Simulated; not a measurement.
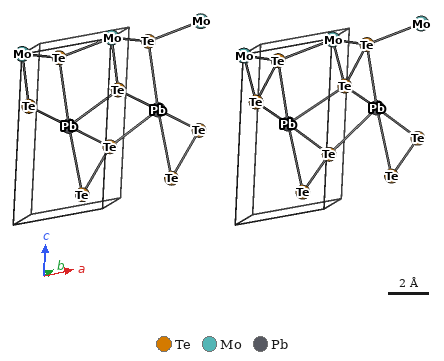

Two geometries of solid Te₄MoPb (built on the Li4NCl-166 type type), drawn at one scale. One is the start of a relaxation, the other its converged end. A ball-and-stick model of the cell of the calculation, reduced to other axes, repeated 2 × 1 × 1 with one cell outlined, seen slightly off an axis. Lengths and directions refer to the drawn axes.

Theory: DFT, PBEsol, plane waves, PAW. Set-up: plane-wave cutoff 420 eV; k-point mesh 4 × 4 × 4; occupations fermi dirac; smearing width 0.05 eV; no spin polarisation; cell and atoms relaxed; force threshold 0.01 eV/Å; at most 120 steps.

Which one is relaxed?

Answer. The left one is the relaxed one. Case: shaken. The largest move relative to the cell is that of a Te atom, 0.41 Å along [−3 −1 −1]. By element the largest moves are Te 0.41 Å, Pb 0.17 Å, Mo 0.11 Å. The volume changes by +0.2 %, with a 4.854 → 4.891 Å (+0.8 %), b 4.889 → 4.891 Å (0.0 %), c 8.825 → 8.844 Å (+0.2 %), α 75.4° → 74.9°, β 75.3° → 74.9°, γ 60.6° → 60.0°. Some distances before and after: Te–Te 2.957 → 3.529 Å, Te–Te 3.192 → 3.561 Å, Pb–Te 2.852 → 3.180 Å, Pb–Te 3.529 → 3.207 Å. Bond angles that change, for instance: Mo–Te–Pb 136.6° → 123.8°, Te–Te–Mo 70.0° → 57.8°, Mo–Te–Pb 126.1° → 115.6°. The space group (tolerance 0.01 Å) goes from P1 (No. 1) to Cm (No. 8). After 8 accepted moves (10 points after the start) the energy has fallen by 1.402 eV per cell of the calculation. The largest force component goes from 3.1 to 0.0058 eV/Å. The pressure goes from 6.14 to 0.01 GPa. The line search rejected the trial step at point 7 of the run. At 1 point the geometry stayed and the basis and grid were re-selected for the new cell (energy shift of 0.1 meV per cell of the calculation at most each time). Cost: 2.7 min on 2 threads of Arm Neoverse V1, on a shared host, peak memory 0.6 GiB.
